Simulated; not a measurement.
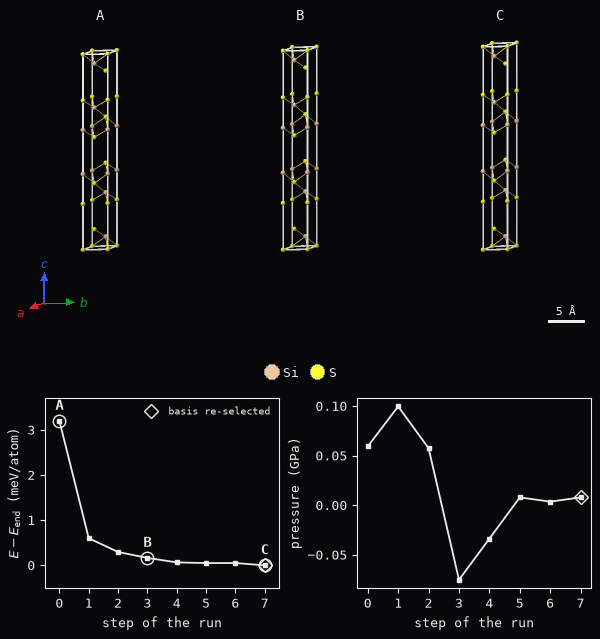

Frames of a relaxation of crystalline Si2S3 (built on the tetradymite_166 type), marked on the history of the run. A ball-and-stick model of the conventional cell (3 times the calculation's cell), seen slightly off an axis. Lengths and directions refer to the drawn axes.

Case: tetradymite type (R-3m, No. 166).

These are results of an electronic-structure code, DFT PBE, scalar-relativistic, plane waves, PAW, not measurements. Set-up: plane-wave cutoff 420 eV; k-point mesh 12 × 12 × 12; occupations gaussian; smearing width 0.1 eV; no spin polarisation; cell and atoms relaxed; force threshold 0.01 eV/Å; at most 80 steps.

What happens along the run?

Answer. The energy falls by 3.2 meV per atom in 6 accepted moves (7 points after the start). Largest force component: 0.1 eV/Å at the start, 0.00049 eV/Å at the end. Pressure: 0.06 GPa at the start and 0.01 GPa at the end. The SCF was repeated once at an unchanged geometry on a basis and grid sized afresh for the cell, which shifted the energy by 0.1 meV per atom at most. The largest moves relative to the cell, 0.039 Å, are those of S atoms. Largest moves by element: S 0.039 Å, Si 0.018 Å. The drawn cell changes as follows: a = b 3.467 → 3.435 Å (−0.9 %), c 27.540 → 28.599 Å (+3.8 %); the volume changes by +2.0 %. Among the contacts that change: S–Si 2.488 → 2.496 Å. The space group stays R-3m (No. 166). Energy changes below include the shifts from bases selected anew. From step 0 to 3: S atoms move most (0.02 Å), energy −3.0 meV per atom. From step 3 to 7: S atoms move most (0.05 Å), volume +1.9 %, energy −0.2 meV per atom.

```csv
step,"E − E(0), meV/atom","largest force component, eV/Å","pressure, GPa","volume, Å³/atom",note
0,0.00,0.1031,0.06,19.110,
1,-2.60,0.0802,0.10,18.798,
2,-2.90,0.0128,0.06,18.987,
3,-3.04,0.0261,-0.08,19.123,
4,-3.13,0.0109,-0.03,19.313,
5,-3.15,0.0007,0.01,19.445,
6,-3.15,0.0006,0.00,19.483,
7,-3.20,0.0005,0.01,19.483,"same geometry, new basis"
```

Limits of the set-up: without a dispersion correction the spacing of layers or molecules that only dispersion holds together is unreliable.

Run time: the PBE cell relaxation behind this (5 atoms in its input) took 2.3 min on one thread of Arm Neoverse V2, with a peak memory of 0.55 GiB. The command was `dft run input.yaml --threads 1 --pin off --max-ram 2560MiB --backend cpu --events-out ev --progress --plain --runs-dir out`. The host was shared with other jobs. The program was a development build.
